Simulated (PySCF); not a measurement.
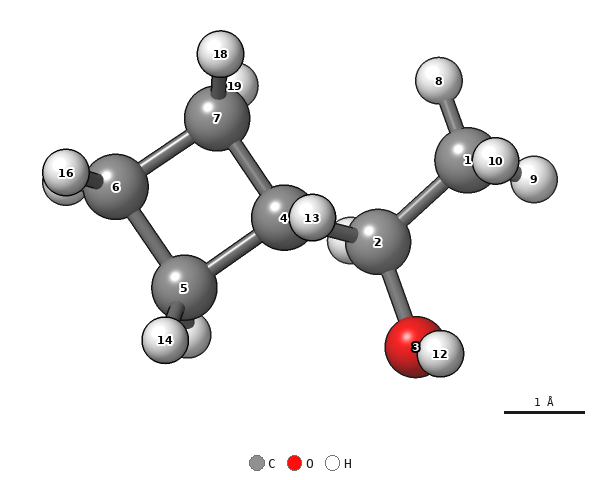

Figure 1. The input geometry (ball-and-stick view, seen on its broad side; atoms are numbered from 1 in the order of the input). Bond lengths as drawn: C–C 1.53 to 1.54 Å, C–H 1.09 to 1.10 Å, C–O 1.41 Å and H–O 0.96 Å.

# C6H12O: NMR shielding calculation

C6H12O (1-cyclobutylethanol), computed with GIAO PBE0/IGLO-II NMR shielding, non-relativistic, gas phase (PySCF 2.14.0).

The geometry comes from this level: GFN2-xTB. It belongs to a series of runs on one base structure; here: PBE0/IGLO-II; grid level 3; guess atom. Figures and captions count atoms from 1; the log counts them from 0 in places.

**Output**
```
final grid: 216488 points
cycle   1  E = -310.2918026892  dE =  2.361e+00  |g| = 1.414e+00  |ddm| = 3.332e+00
cycle   2  E = -310.0215318460  dE =  2.703e-01  |g| = 1.750e+00  |ddm| = 2.675e+00
cycle   3  E = -310.7655835292  dE = -7.441e-01  |g| = 1.361e-01  |ddm| = 1.859e+00
cycle   4  E = -310.7684666071  dE = -2.883e-03  |g| = 7.169e-02  |ddm| = 1.545e-01
cycle   5  E = -310.7695973492  dE = -1.131e-03  |g| = 1.271e-02  |ddm| = 5.433e-02
cycle   6  E = -310.7696247782  dE = -2.743e-05  |g| = 5.206e-03  |ddm| = 1.350e-02
cycle   7  E = -310.7696295489  dE = -4.771e-06  |g| = 8.712e-04  |ddm| = 4.143e-03
cycle   8  E = -310.7696297077  dE = -1.588e-07  |g| = 2.232e-04  |ddm| = 8.496e-04
cycle   9  E = -310.7696297187  dE = -1.100e-08  |g| = 5.722e-05  |ddm| = 2.591e-04
cycle  10  E = -310.7696297194  dE = -7.153e-10  |g| = 1.229e-05  |ddm| = 4.949e-05
converged SCF energy = -310.7696297194

GIAO shielding tensors (ppm)
atom      isotropic    diamagn.    paramagn.     s11        s22        s33       span
  0 C      165.835     244.159     -78.324    151.235    156.486    189.786     38.550
  1 C      108.805     239.272    -130.467     84.507    102.195    139.714     55.207
  2 O      267.152     385.978    -118.826    231.939    253.178    316.339     84.399
  3 C      143.191     243.873    -100.682    130.191    140.849    158.534     28.343
  4 C      162.795     246.545     -83.750    151.413    152.824    184.148     32.734
  5 C      172.505     248.514     -76.009    162.024    169.404    186.087     24.063
  6 C      163.818     246.639     -82.821    149.963    155.802    185.690     35.726
  7 H       30.871      30.527       0.344     26.094     30.539     35.978      9.884
  8 H       30.802      29.620       1.182     26.909     28.261     37.235     10.326
  9 H       31.778      31.117       0.661     28.330     30.387     36.617      8.286
 10 H       28.508      31.461      -2.953     26.886     27.729     30.908      4.022
 11 H       32.776      32.191       0.585     25.354     29.984     42.990     17.636
 12 H       30.172      33.097      -2.926     27.656     30.548     32.311      4.655
 13 H       29.892      30.865      -0.973     26.277     27.847     35.553      9.275
 14 H       29.883      31.415      -1.532     26.413     29.334     33.900      7.487
 15 H       30.130      30.779      -0.649     26.964     27.620     35.806      8.842
 16 H       30.253      30.139       0.114     26.845     27.102     36.813      9.968
 17 H       29.992      31.214      -1.222     26.297     28.219     35.462      9.165
 18 H       30.432      32.083      -1.650     26.851     30.171     34.276      7.426
```

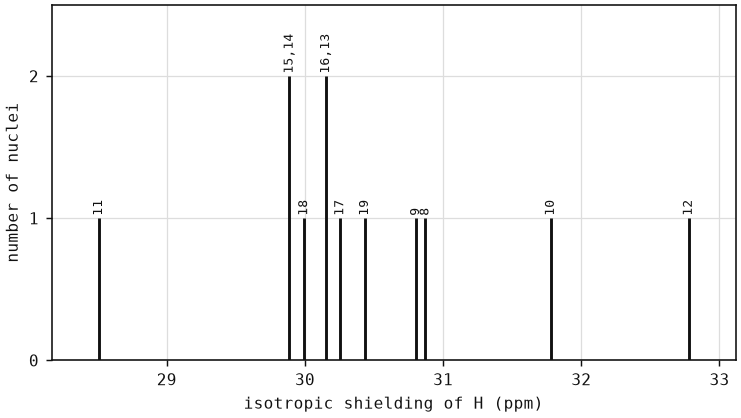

Figure 2. Isotropic shieldings of the hydrogen nuclei in this fixed geometry, labelled by atom number; shielding grows to the right, so chemical shift grows to the left. The least shielded is H11 (28.5 ppm), the most shielded H12 (32.8 ppm).

The run was set up as follows.

**Input file**
```
{"job": {"kind": "nmr", "xc": "PBE0", "basis": "IGLO-II", "pop": true, "grid": 3, "scf": {"guess": "atom"}}, "charge": 0, "multiplicity": 1}
C     -2.128775    -0.532689     0.645920
C     -1.093698    -0.373151    -0.468984
O     -1.668012     0.198740    -1.626173
C      0.106164     0.443509     0.012399
C      1.282651     0.560632    -0.975018
C      2.243921     0.079373     0.121827
C      1.043532    -0.236138     1.027150
H     -1.692254    -1.052919     1.493436
H     -2.981006    -1.101095     0.281669
H     -2.477487     0.443686     0.980292
H     -0.752605    -1.361381    -0.796849
H     -1.982579     1.082417    -1.403371
H     -0.243247     1.421041     0.357201
H      1.471501     1.558638    -1.364517
H      1.193156    -0.129715    -1.810793
H      2.880814     0.870310     0.511828
H      2.866846    -0.772380    -0.141329
H      1.067772     0.213023     2.017644
H      0.853502    -1.302651     1.130206
```

The first line tells a small driver script what to run in PySCF; the rest is the geometry in Å.

Command:
```bash
OMP_NUM_THREADS=1 python <driver script> task.json out
```

**Key numbers**

- outcome: converged
- total energy: −310.769630 hartree
- HOMO: −7.44 eV
- LUMO: 1.22 eV
- dipole moment: 1.59 D
- isotropic shielding, C: 108.8 to 172.5 ppm
- isotropic shielding, O: 267.2 ppm
- isotropic shielding, H: 28.5 to 32.8 ppm
- hardware: 1 CPU thread, shared host
- wall time: 40 s
- peak memory: 0.91 GiB

**Remarks**

Settings noted for this run: PBE0/IGLO-II; grid level 3; guess atom.

Hardware used: one thread of Arm Neoverse V1. The machine was shared with other jobs.
